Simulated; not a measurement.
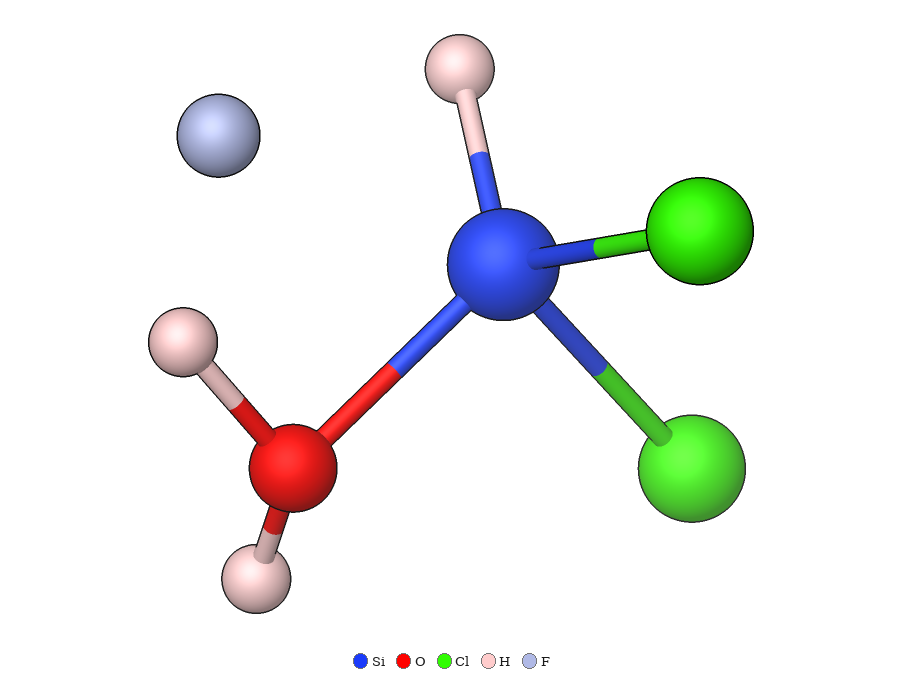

Geometry: start. Properties computed with RKS PBE0-D4/def2-SVP.

### What is the dipole moment?

3.40 D.

Run time: the PBE0-D4/def2-SVP run behind this (8 atoms in its input) needed 54 s of wall time on 4 threads of Intel Xeon at 2.7 GHz. The host was shared with other jobs. The program was a development build.
